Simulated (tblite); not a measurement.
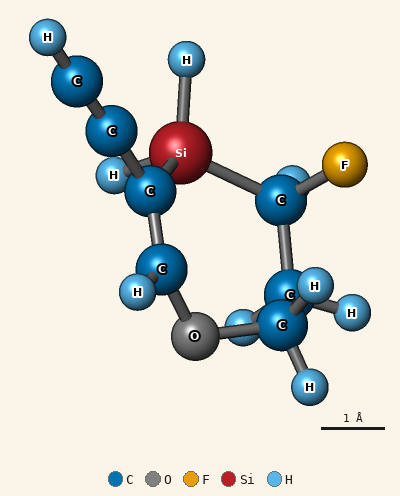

*The starting structure (ball-and-stick view, seen at a tilt).*

Geometry relaxation of C7H9FOSi (part 1 of 2)

System: C7H9FOSi.
Method: GFN2-xTB geometry optimisation, gas phase (tblite 0.8.0).

It belongs to a series of runs on one base structure; here: SiH2 inserted into a C-C bond.

### The input
```
{"job": {"kind": "relax", "xc": "GFN2-xTB", "basis": "xTB"}, "charge": 0, "multiplicity": 1}
C      3.878100    -0.042200    -0.596600
C      2.715100    -0.070800    -0.259400
C      1.366200    -0.136900     0.166900
C      0.862800    -1.270800     0.653000
O     -0.398700    -1.511100     1.147600
C     -1.449700    -1.345600     0.173700
C     -2.090600     0.038700     0.283900
C     -1.330600     1.117600    -0.484900
F     -1.347600     0.752900    -1.809400
Si     0.421700     1.450700     0.019400
H      4.886000    -0.010200    -0.904800
H      1.471400    -2.165700     0.817600
H     -1.115000    -1.578500    -0.832500
H     -2.196700    -2.096400     0.431100
H     -3.104100    -0.022800    -0.133900
H     -2.187300     0.324600     1.354100
H     -1.898800     2.053100    -0.417500
H      0.430100     2.142300     1.331600
H      1.077800     2.380200    -0.947400
```

The first line tells a small driver script what to run in tblite; the rest is the geometry in Å.

Run on 1 CPU thread, shared host.

Run as:
```bash
OMP_NUM_THREADS=1 python <driver script> task.json out
```

### The program's output
```
step      E/eV     max force
  0    -816.23920    1.880
  1    -816.32872    2.411
  2    -816.32597    2.788
  3    -816.38563    0.385
  4    -816.39755    0.358
  5    -816.41417    0.469
  6    -816.42545    0.206
  7    -816.43024    0.151
  8    -816.43596    0.171
  9    -816.43974    0.159
 10    -816.44301    0.138
 11    -816.44594    0.147
 12    -816.44905    0.144
 13    -816.45151    0.108
 14    -816.45308    0.083
 15    -816.45420    0.068
 16    -816.45542    0.085
 17    -816.45673    0.096
 18    -816.45783    0.074
 19    -816.45874    0.084
 20    -816.45986    0.109
 21    -816.46163    0.135
 22    -816.46406    0.150
 23    -816.46632    0.109
 24    -816.46779    0.078
 25    -816.46895    0.079
 26    -816.47044    0.125
 27    -816.47224    0.127
 28    -816.47390    0.130
 29    -816.47524    0.121
 30    -816.47657    0.095
 31    -816.47821    0.126
 32    -816.47999    0.111
 33    -816.48130    0.077
 34    -816.48219    0.078
 35    -816.48317    0.100
 36    -816.48452    0.121
 37    -816.48614    0.118
 38    -816.48777    0.111
 39    -816.48950    0.089
 40    -816.49183    0.149
 41    -816.49533    0.184
 42    -816.49940    0.138
 43    -816.50243    0.118
 44    -816.50460    0.113
 45    -816.50516    0.224
 46    -816.50830    0.125
 47    -816.51095    0.118
 48    -816.51485    0.137
 49    -816.51890    0.184
 50    -816.52276    0.186
 51    -816.52642    0.152
 52    -816.53041    0.127
 53    -816.53376    0.168
 54    -816.53649    0.200
 55    -816.54035    0.140
 56    -816.54511    0.116
 57    -816.54850    0.120
 58    -816.55293    0.122
 59    -816.55611    0.110
 60    -816.55850    0.116
 61    -816.56078    0.119
 62    -816.56337    0.180
 63    -816.56727    0.139
 64    -816.57109    0.178
 65    -816.57560    0.212
 66    -816.58065    0.230
 67    -816.58704    0.227
 68    -816.58987    0.189
 69    -816.59318    0.365
 70    -816.59741    0.103
 71    -816.59923    0.101
 72    -816.60306    0.131
 73    -816.60455    0.105
 74    -816.60640    0.107
 75    -816.60738    0.070
 76    -816.60805    0.059
 77    -816.60887    0.097
 78    -816.60985    0.094
 79    -816.61095    0.099
 80    -816.61182    0.069
 81    -816.61248    0.071
 82    -816.61303    0.072
 83    -816.61383    0.093
 84    -816.61472    0.103
 85    -816.61557    0.079
 86    -816.61614    0.064
 87    -816.61653    0.053
 88    -816.61687    0.047
 89    -816.61721    0.053
 90    -816.61752    0.037
 91    -816.61777    0.031
 92    -816.61796    0.031
 93    -816.61813    0.042
 94    -816.61830    0.053
 95    -816.61843    0.046
 96    -816.61856    0.031
 97    -816.61870    0.029
 98    -816.61886    0.030
 99    -816.61900    0.031
100    -816.61912    0.029
101    -816.61923    0.024
102    -816.61934    0.024
103    -816.61946    0.029
104    -816.61956    0.021
105    -816.61964    0.021
106    -816.61970    0.025
107    -816.61975    0.017
108    -816.61979    0.016
109    -816.61982    0.010
```

### Trajectory as extended XYZ (Å, eV, eV/Å), 12 of the 110 frames kept, from step=0 to step=109
```
19
Properties=species:S:1:pos:R:3:forces:R:3 step=0 energy=-816.23920
C     3.8781   -0.0422   -0.5966   -0.8880  -0.0170   0.2320
C     2.7151   -0.0708   -0.2594    0.9660  -0.3020  -0.1080
C     1.3662   -0.1369    0.1669    0.4530  -0.2070  -0.3430
C     0.8628   -1.2708    0.6530   -0.0340  -0.9340   0.8600
O    -0.3987   -1.5111    1.1476    0.0080   0.1970  -1.2560
C    -1.4497   -1.3456    0.1737   -0.0110   0.2150   1.0470
C    -2.0906    0.0387    0.2839   -0.3750   0.1930   0.2520
C    -1.3306    1.1176   -0.4849   -1.2210  -0.1130   0.3270
F    -1.3476    0.7529   -1.8094   -0.0500  -0.0500  -0.7090
Si    0.4217    1.4507    0.0194    1.2620   1.3300   0.4180
H     4.8860   -0.0102   -0.9048   -0.2220   0.0380   0.0500
H     1.4714   -2.1657    0.8176    0.2030   0.2730  -0.1340
H    -1.1150   -1.5785   -0.8325    0.2760   0.2200  -0.1960
H    -2.1967   -2.0964    0.4311   -0.0990  -0.1180   0.1890
H    -3.1041   -0.0228   -0.1339    0.0930  -0.0110   0.0490
H    -2.1873    0.3246    1.3541    0.1790  -0.1820  -0.6200
H    -1.8988    2.0531   -0.4175   -0.1350   0.0080  -0.1090
H     0.4301    2.1423    1.3316   -0.1180  -0.1430  -0.1290
H     1.0778    2.3802   -0.9474   -0.2890  -0.3960   0.1820
19
Properties=species:S:1:pos:R:3:forces:R:3 step=10 energy=-816.44301
C     3.8780   -0.0472   -0.6000   -0.0430  -0.0230   0.0320
C     2.7404   -0.1457   -0.2252    0.0060   0.1100  -0.0200
C     1.3793   -0.1658    0.1586    0.0200   0.0520  -0.0320
C     0.8877   -1.3022    0.6747    0.0710   0.0150   0.0870
O    -0.3778   -1.5600    1.0914    0.0250  -0.0070  -0.1360
C    -1.4486   -1.3246    0.1918   -0.0610   0.0260  -0.0590
C    -2.1129    0.0524    0.2822    0.0380   0.0040   0.0280
C    -1.3699    1.1336   -0.4889    0.0640   0.0350  -0.0100
F    -1.3583    0.7821   -1.8398   -0.0260  -0.0190   0.0010
Si    0.4478    1.4760    0.0441    0.0210  -0.0900  -0.0130
H     4.8805    0.0016   -0.9069   -0.0260  -0.0140   0.0100
H     1.5467   -2.1519    0.8350    0.0130  -0.0420   0.0570
H    -1.1193   -1.5017   -0.8415   -0.0180   0.0080   0.0750
H    -2.1865   -2.0857    0.4679   -0.0170   0.0060  -0.0720
H    -3.1255   -0.0352   -0.1237    0.0440  -0.0400   0.0320
H    -2.1826    0.3432    1.3293   -0.0090   0.0690   0.0440
H    -1.9505    2.0612   -0.4506   -0.0350   0.0400   0.0180
H     0.4077    2.1348    1.3614   -0.0290  -0.0700  -0.0540
H     1.0541    2.3443   -0.9672   -0.0380  -0.0610   0.0130
19
Properties=species:S:1:pos:R:3:forces:R:3 step=20 energy=-816.45986
C     3.8851   -0.0520   -0.5880    0.0410   0.0130  -0.0080
C     2.7457   -0.1121   -0.2128   -0.0570  -0.0890   0.0270
C     1.3808   -0.1733    0.1543    0.0210  -0.0170   0.0100
C     0.9068   -1.3133    0.6856    0.0140   0.0690   0.0190
O    -0.3644   -1.6068    1.0529    0.0080   0.0270  -0.0550
C    -1.4418   -1.3111    0.1790   -0.0220   0.0230   0.0110
C    -2.1050    0.0644    0.2993    0.0190   0.0760   0.0020
C    -1.3826    1.1429   -0.4931    0.0050   0.0240  -0.0280
F    -1.3973    0.7804   -1.8406   -0.0340   0.0200  -0.0080
Si    0.4380    1.4543    0.0261    0.0120  -0.0330  -0.0180
H     4.8852   -0.0052   -0.9050   -0.0470   0.0090   0.0340
H     1.5766   -2.1448    0.9000   -0.0150   0.0450   0.0000
H    -1.1280   -1.4594   -0.8604    0.0320   0.0020  -0.0230
H    -2.1896   -2.0679    0.4320   -0.0080  -0.0670  -0.0170
H    -3.1212   -0.0392   -0.0933    0.0140   0.0090   0.0540
H    -2.1641    0.3784    1.3414    0.0200  -0.0580   0.0270
H    -1.9570    2.0768   -0.4471    0.0000  -0.0450   0.0040
H     0.3807    2.0862    1.3551    0.0080  -0.0030  -0.0480
H     1.0422    2.3108   -0.9931   -0.0090  -0.0050   0.0190
19
Properties=species:S:1:pos:R:3:forces:R:3 step=30 energy=-816.47657
C     3.8910   -0.0489   -0.5557    0.0370  -0.0120   0.0030
C     2.7521   -0.1366   -0.1842   -0.0710   0.0040  -0.0110
C     1.3747   -0.1919    0.1353    0.0160  -0.0130   0.0360
C     0.8985   -1.3059    0.7187    0.0200  -0.0200  -0.0910
O    -0.3769   -1.6382    1.0162    0.0340  -0.0130  -0.0430
C    -1.4349   -1.3045    0.1325   -0.0070   0.0260   0.0400
C    -2.0865    0.0676    0.3300    0.0000   0.0870  -0.0220
C    -1.4076    1.1469   -0.5025   -0.0050   0.0200  -0.0270
F    -1.5112    0.7927   -1.8478   -0.0090   0.0060   0.0100
Si    0.4338    1.4276   -0.0454   -0.0030   0.0120   0.0140
H     4.8950    0.0002   -0.8598   -0.0440   0.0040   0.0460
H     1.5821   -2.1021    1.0069   -0.0410  -0.0070   0.0150
H    -1.1051   -1.3973   -0.9086    0.0820   0.0190   0.0010
H    -2.1794   -2.0815    0.3254   -0.0410  -0.0320   0.0160
H    -3.1328   -0.0063    0.0228    0.0000  -0.0450   0.0310
H    -2.0536    0.3509    1.3831    0.0110  -0.0100  -0.0280
H    -1.9651    2.0888   -0.4217   -0.0020  -0.0600   0.0380
H     0.3682    2.0474    1.2879    0.0350   0.0600   0.0060
H     1.0479    2.3005   -1.0406   -0.0130  -0.0260  -0.0350
19
Properties=species:S:1:pos:R:3:forces:R:3 step=40 energy=-816.49183
C     3.8818   -0.0587   -0.4891    0.0540   0.0230   0.0010
C     2.7284   -0.1382   -0.1636   -0.0490  -0.0070   0.0490
C     1.3430   -0.2085    0.1208    0.0510  -0.0360   0.0780
C     0.8818   -1.3210    0.7231    0.0520  -0.0120  -0.0660
O    -0.3870   -1.6992    0.9707    0.0440   0.0190   0.0280
C    -1.4145   -1.3006    0.0857   -0.0320   0.0290   0.0750
C    -2.0559    0.0606    0.3644   -0.0450   0.1410  -0.0180
C    -1.4404    1.1524   -0.4980   -0.0120   0.0780   0.0260
F    -1.6209    0.8306   -1.8436    0.0190  -0.0150   0.1040
Si    0.4192    1.4165   -0.1033    0.0220   0.0100  -0.0370
H     4.8964    0.0069   -0.7532   -0.0630  -0.0140   0.0300
H     1.5673   -2.0938    1.0609    0.0540   0.0100  -0.0270
H    -1.0334   -1.3184   -0.9421   -0.0410  -0.0080  -0.0300
H    -2.1704   -2.0788    0.2036   -0.0450  -0.0960  -0.0440
H    -3.1262   -0.0115    0.1600   -0.0150  -0.0110  -0.0250
H    -1.9295    0.3401    1.4129    0.0040  -0.0870  -0.0370
H    -1.9958    2.0875   -0.3605    0.0060  -0.0100   0.0060
H     0.4240    2.1147    1.1968    0.0010  -0.0070  -0.0460
H     1.0224    2.2287   -1.1529   -0.0040  -0.0070  -0.0680
19
Properties=species:S:1:pos:R:3:forces:R:3 step=50 energy=-816.52276
C     3.8666   -0.0440   -0.3227    0.1270   0.0130   0.0080
C     2.7008   -0.1092   -0.0474    0.0060   0.0160  -0.0110
C     1.3042   -0.1993    0.1570    0.0710  -0.0960  -0.0160
C     0.8671   -1.3547    0.6912   -0.0130   0.0460   0.0230
O    -0.3913   -1.7920    0.8711    0.0080  -0.0220  -0.0370
C    -1.3968   -1.2916    0.0136   -0.0750   0.0350   0.0700
C    -2.0224    0.0438    0.4418   -0.0330   0.1150  -0.0510
C    -1.4863    1.1825   -0.4172    0.0230   0.0190  -0.0430
F    -1.7623    0.9009   -1.7590   -0.0860   0.0080   0.1080
Si    0.4105    1.4130   -0.2310    0.0360  -0.0290   0.0120
H     4.8932   -0.0002   -0.5299    0.0260   0.0260   0.0120
H     1.5801   -2.1068    1.0236   -0.0480   0.0560   0.0080
H    -0.9776   -1.1922   -0.9968   -0.1020  -0.0110   0.0000
H    -2.1610   -2.0733    0.0074    0.0090  -0.0140  -0.0050
H    -3.1087   -0.0158    0.3304    0.0490  -0.0290   0.0310
H    -1.7924    0.2527    1.4926   -0.0410  -0.0650  -0.1690
H    -2.0329    2.1129   -0.2136    0.0590  -0.1080   0.0310
H     0.5750    2.2770    0.9477    0.0270   0.0590  -0.0070
H     0.9245    2.0057   -1.4662   -0.0400  -0.0200   0.0360
```

Cost: the GFN2-xTB geometry optimisation behind this (19 atoms in its input) needed 1.7 s of wall time on one thread of Arm Neoverse N1, with a peak memory of 0.18 GiB. The machine was shared with other jobs, which can slow a run.
